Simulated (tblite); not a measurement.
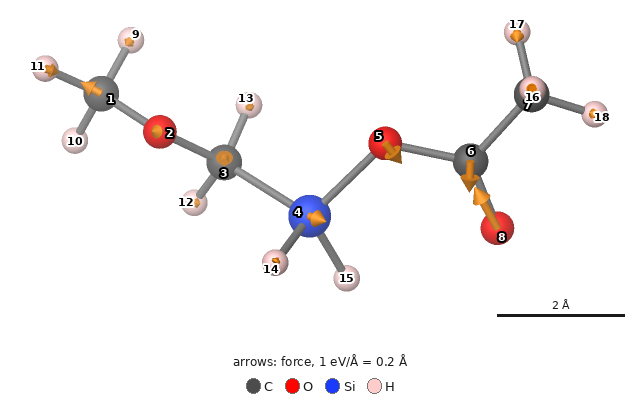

Starting geometry of C4H10O3Si with the computed forces as orange arrows. Style: ball-and-stick. Shown at a tilt.

Theory: GFN2-xTB geometry optimisation, gas phase (tblite 0.8.0). 

Q: What follows when this structure is relaxed?

A: It isn't relaxed: the largest force vector, on O8, is 4.13 eV/Å. The final displacements have little in common with the starting forces (cosine between the two patterns 0.22). The atom that moves furthest after the best rigid fit is H16 (1.36 Å). Largest moves by element: H 1.36 Å, O 1.12 Å, Si 0.54 Å, C 0.46 Å. Among the contacts that change: Si4–O5 1.741 → 1.657 Å, O5–C6 1.389 → 1.331 Å, C6–O8 1.256 → 1.200 Å, C3–Si4 1.850 → 1.901 Å. Bond angles that change, for instance: C3–Si4–O5 110.8° → 102.4°, O2–C3–Si4 113.5° → 106.0°, C1–O2–C3 107.3° → 113.3°. Among other motions, groups turn about Si4–O5 by about 50°. Over 177 geometry steps the energy falls by 0.739 eV.

A run of the GFN2-xTB geometry optimisation behind this (18 atoms in its input) took 1.1 s of wall time on one thread of Arm Neoverse V2, with a peak memory of 0.18 GiB. The host was shared, so the time is rough.
